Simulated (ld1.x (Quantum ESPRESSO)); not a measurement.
**Si: generating and testing a PAW potential**

Do these settings give a usable potential? It is generated, then checked for transferability, scattering, ghosts and hardness.

Program: ld1.x (Quantum ESPRESSO) 7.5. Reference atom: LDA (PW92), scalar-relativistic, spherical and spin-unpolarised. All values are calculated.

## (1) Settings

The settings as typed:

```
element                 : silicon (Si, Z = 14)
type                    : PAW
frozen core             : [He]
valence charge          : 12
reference configuration : 2s2 2p6 3s2 3p2
partial waves           : 2s (bound): rcut 1.00, rcutus 1.10 bohr; 3s (bound): rcut 1.00, rcutus 1.10 bohr; 2p (bound): rcut 0.80, rcutus 0.90 bohr; 3p (bound): rcut 0.80, rcutus 0.90 bohr; 3d channel at -0.2 Ry: rcut 0.95, rcutus 1.00 bohr; 3d channel at 1.7 Ry: rcut 0.95, rcutus 1.00 bohr
local potential         : all-electron potential smoothed inside 1.10 bohr (lloc = -1)
core correction         : Bessel-smoothed model core inside 0.50 bohr
augmentation charge     : PSQ, radius 0.75 bohr
```

## (2) Generating the potential

Input file Si.in:

```
 &input
   title='Si', zed=14., rel=1, dft='PW', iswitch=3,
   config='[Ne] 3s2 3p2 3d-2',
   nld=3, rlderiv=1.20, eminld=-12.0, emaxld=5.0, deld=0.04
 /
 &inputp
   pseudotype=3, lpaw=.true., tm=.true., lloc=-1, rcloc=1.10,
   nlcc=.true., new_core_ps=.true., rcore=0.50,
   which_augfun='PSQ', rmatch_augfun=0.75,
   file_pseudopw='Si.UPF', file_wfcaegen='ae.wfc', file_wfcncgen='nc.wfc', file_beta='beta', file_chi='chi', file_wfcusgen='us.wfc'
 /
6
2S  1  0   2.00   0.00  1.00  1.10  0.0
3S  2  0   2.00   0.00  1.00  1.10  0.0
2P  2  1   6.00   0.00  0.80  0.90  0.0
3P  3  1   2.00   0.00  0.80  0.90  0.0
3D  3  2  -2.00  -0.20  0.95  1.00  0.0
3D  3  2  -2.00   1.70  0.95  1.00  0.0
 &test
   configts(1)='2s2 2p6 3s2 3p2'
 /
```

The run is started by

```bash
$ ld1.x < Si.in > Si.out
```

What the program wrote to Si.out (without the banner and most projector matrices):

```text
     Program LD1 v.7.5
     --------------------------- All-electron run ----------------------------

     Si
     scalar relativistic calculation

     atomic number is 14.00
     dft =PW   lsd =0 sic =0 latt =0  beta=0.20 tr2=1.0E-14
     Exchange-correlation= PW
                           (   1   4   0   0   0   0   0)
     mesh =1141 r(mesh) = 100.57892 a.u. xmin = -7.00 dx = 0.01250
     1 Ry =  13.60569312 eV, c = 137.03599908

     n l     nl                  e(Ry)          e(Ha)          e(eV)
     1 0     1S 1( 2.00)      -130.7145       -65.3572     -1778.4608
     2 0     2S 1( 2.00)       -10.1975        -5.0987      -138.7436
     2 1     2P 1( 6.00)        -7.0271        -3.5136       -95.6091
     3 0     3S 1( 2.00)        -0.7996        -0.3998       -10.8791
     3 1     3P 1( 2.00)        -0.3060        -0.1530        -4.1628

     final scf error:  6.9E-15 reached in  24 iterations

     Etot =    -577.642935 Ry,    -288.821468 Ha,   -7859.232511 eV

     Ekin =     578.497894 Ry,     289.248947 Ha,    7870.864812 eV
     Encl =   -1380.985737 Ry,    -690.492869 Ha,  -18789.268146 eV
     Eh   =     264.036879 Ry,     132.018440 Ha,    3592.404749 eV
     Exc  =     -39.191971 Ry,     -19.595985 Ha,    -533.233925 eV

     normalization and overlap integrals

     s(1S/1S) =  1.000000  <r> =   0.1116  <r2> =    0.0168  r(max) =   0.0732
     s(2S/2S) =  1.000000  <r> =   0.5706  <r2> =    0.3895  r(max) =   0.4543
     s(2P/2P) =  1.000000  <r> =   0.5387  <r2> =    0.3668  r(max) =   0.3861
     s(3S/3S) =  1.000000  <r> =   2.1578  <r2> =    5.4395  r(max) =   1.7744
     s(3P/3P) =  1.000000  <r> =   2.7938  <r2> =    9.4111  r(max) =   2.1403

     ------------------------ End of All-electron run ------------------------

     --------------------- Generating PAW atomic setup --------------------

      Generating local potential from pseudized AE potential:
      Matching radius rcloc =   1.1000

      Local pseudo, rcloc= 1.090 Estimated cut-off energy=    20.18 Ry

      Computing core charge for nlcc:

       r > 0.50 : true rho core
      Core charge pseudized with two Bessel functions
      Integrated core pseudo-charge :   0.04
      Wfc-us  2S rcutus= 1.090  Estimated cut-off energy=    45.58 Ry
      Wfc-us  3S rcutus= 1.090  Estimated cut-off energy=    96.36 Ry
      Wfc-us  2P rcutus= 0.892  Estimated cut-off energy=   102.84 Ry
      Wfc-us  3P rcutus= 0.892  Estimated cut-off energy=   194.62 Ry
      Wfc-us  3D rcutus= 1.011  Estimated cut-off energy=   101.58 Ry
      Wfc-us  3D rcutus= 1.011  Estimated cut-off energy=   103.72 Ry

     Required augmentation: PSQ   radius:    0.750000

     Q pseudized with Bessel functions
     Expected ecutrho=     641.0504 due to l1=  2   l2=  2

     Estimated PAW energy = -218.903229 Ryd

     The PAW screened D coefficients
    -4.19502     0.83148     0.00000     0.00000     0.00000     0.00000
     0.83148    -0.35165     0.00000     0.00000     0.00000     0.00000
     0.00000     0.00000    -8.15241    -1.77400     0.00000     0.00000
     0.00000     0.00000    -1.77400    -0.99561     0.00000     0.00000
     0.00000     0.00000     0.00000     0.00000    -0.21689    -0.23454
     0.00000     0.00000     0.00000     0.00000    -0.23454    -0.25099

     The PAW descreened D coefficients (US)
    -1.64992    -1.94295     0.00000     0.00000     0.00000     0.00000
    -1.94295    -4.25765     0.00000     0.00000     0.00000     0.00000
     0.00000     0.00000    -1.82994    -1.35014     0.00000     0.00000
     0.00000     0.00000    -1.35014    -1.31109     0.00000     0.00000
     0.00000     0.00000     0.00000     0.00000    -0.20223    -0.20785
     0.00000     0.00000     0.00000     0.00000    -0.20785    -0.21038

     ------------------- End of pseudopotential generation -------------------

     [... the all-electron block is printed once more ...]


     Computing logarithmic derivative in   1.19687
     Computing logarithmic derivative in   1.19687
     Computing the partial wave expansion
     R is outside the sphere for l=    0 j= 0.00
     R is outside the sphere for l=    0 j= 0.00
     R is outside the sphere for l=    1 j= 0.00
     R is outside the sphere for l=    1 j= 0.00
     R is outside the sphere for l=    2 j= 0.00
     R is outside the sphere for l=    2 j= 0.00

     ---------------------- Testing the pseudopotential ----------------------

     Si
     scalar relativistic calculation

     atomic number is 14.00   valence charge is 12.00
     dft = SLA  PW   NOGX NOGC   lsd =0 sic =0 latt =0  beta=0.20 tr2=1.0E-14
     mesh =1141 r(mesh) = 100.57892 xmin = -7.00 dx = 0.01250

     n l     nl             e AE (Ry)        e PS (Ry)    De AE-PS (Ry)
     1 0     2S   1( 2.00)      -10.19746      -10.19723       -0.00023
     2 1     2P   1( 6.00)       -7.02714       -7.02689       -0.00025
     2 0     3S   1( 2.00)       -0.79960       -0.79958       -0.00001
     3 1     3P   1( 2.00)       -0.30596       -0.30594       -0.00002

     eps = 9.8E-15  iter =  6

     Etot =    -577.642935 Ry,    -288.821468 Ha,   -7859.232511 eV
     Etotps =  -218.903168 Ry,    -109.451584 Ha,   -2978.329331 eV

     Ekin =     209.690679 Ry,     104.845339 Ha,    2852.987027 eV
     Encl =    -534.964765 Ry,    -267.482382 Ha,   -7278.566420 eV
     Ehrt =     145.563241 Ry,      72.781621 Ha,    1980.488789 eV
     Ecxc =     -39.192324 Ry,     -19.596162 Ha,    -533.238727 eV
     (Ecc =      -0.040728 Ry,      -0.020364 Ha,      -0.554128 eV)

     ---------------------- End of pseudopotential test ----------------------
```

It took 2.6 s on 1 thread, shared host. (Generation and the later configuration tests together.)

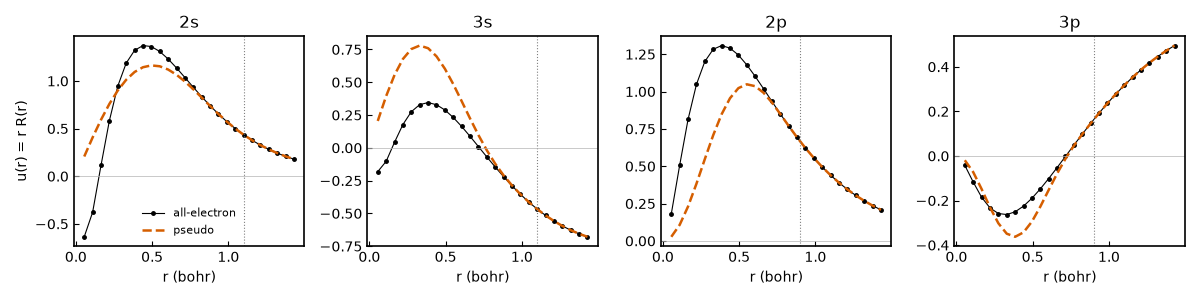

Bound waves of the atom and their pseudo partners (2s, 3s, 2p, 3p), with the matching radii dotted. The curves join 26 sampled radii.

(Part 1 of 2 ends here.)
